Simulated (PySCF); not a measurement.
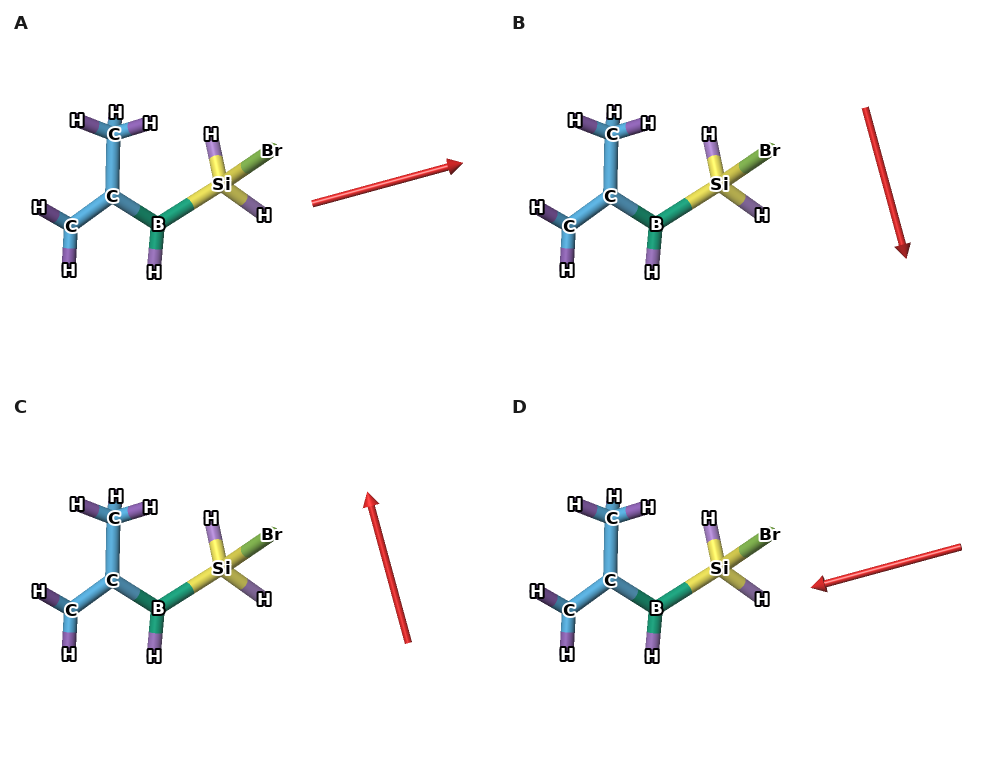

The same molecule four times, each with an arrow. The geometry was computed by an optimisation with GFN2-xTB. No frequency run is at hand to confirm it as a minimum. Method: B3LYP/pcJ-1 (pcSseg-1 on Br), gas phase (PySCF 2.14.0).

Which arrow points along the dipole moment, from the negative to the positive end?

Answer. D. The dipole moment is 2.94 D.

The geometry is semi-empirical. Around B, Br, Si such bond lengths and angles can be off by a tenth of an ångström or more and by several degrees, and values that hang on the shape move with them.

The PySCF run behind this (14 atoms in its input) took 2.2 min of wall time on one thread of Arm Neoverse N1, with a peak memory of 1.1 GiB. The host was shared with other jobs, which can slow a run.
